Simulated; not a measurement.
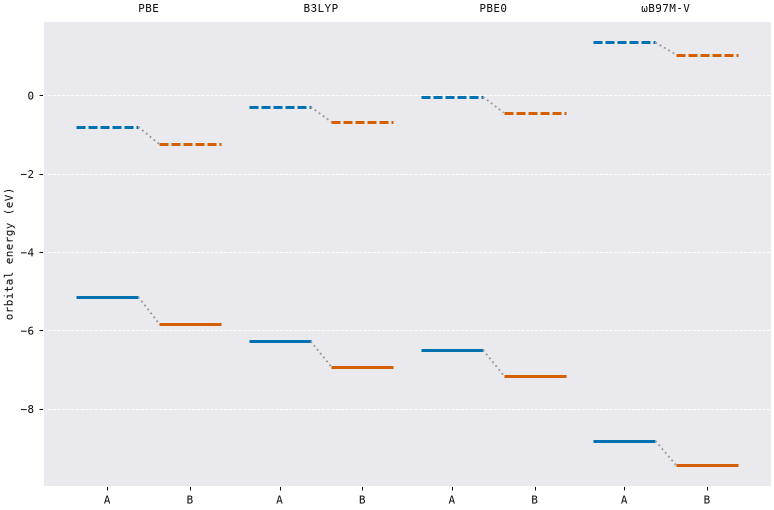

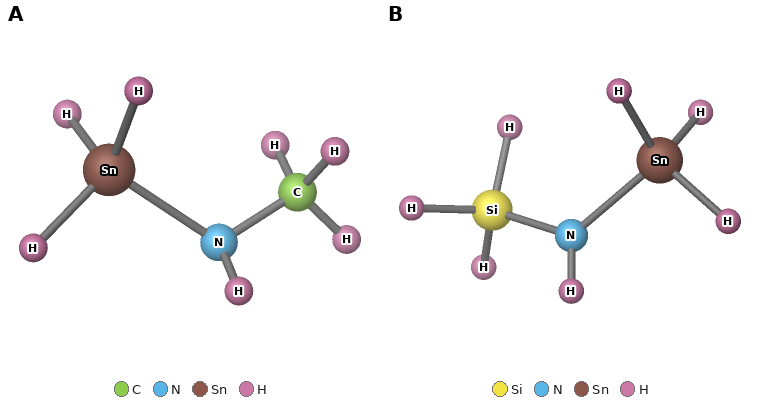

One change: A, CH₇NSn (SMILES C[NH][SnH3]), becomes B, SnSiNH₇ (SMILES [SiH3][NH][SnH3]). CH₃ on N is replaced by SiH₃. HOMO (solid) and LUMO (dashed) computed in def2-TZVPP at PBE0-D4/def2-TZVP geometries, both minima by their frequencies, gas phase. Empty levels above zero depend strongly on the basis.

What does the change do to HOMO and LUMO?

Answer. PBE: the HOMO falls by 0.68 eV, the LUMO falls by 0.44 eV, and the separation goes from 4.34 to 4.58 eV. B3LYP: the HOMO falls by 0.65 eV, the LUMO falls by 0.38 eV, and the separation goes from 5.98 to 6.25 eV. PBE0: the HOMO falls by 0.65 eV, the LUMO falls by 0.41 eV, and the separation goes from 6.46 to 6.71 eV. ωB97M-V: the HOMO falls by 0.62 eV, the LUMO falls by 0.31 eV, and the separation goes from 10.17 to 10.47 eV.

Do the functionals agree on the effect?

Answer. They agree on the direction for both levels; the HOMO shift lies between −0.68 and −0.62 eV and the LUMO shift between −0.44 and −0.31 eV, while the separations themselves differ by up to 5.9 eV between functionals.

Known limits of this run: core potentials past krypton; spin-orbit coupling is left out, and with Sn it can shift these values.
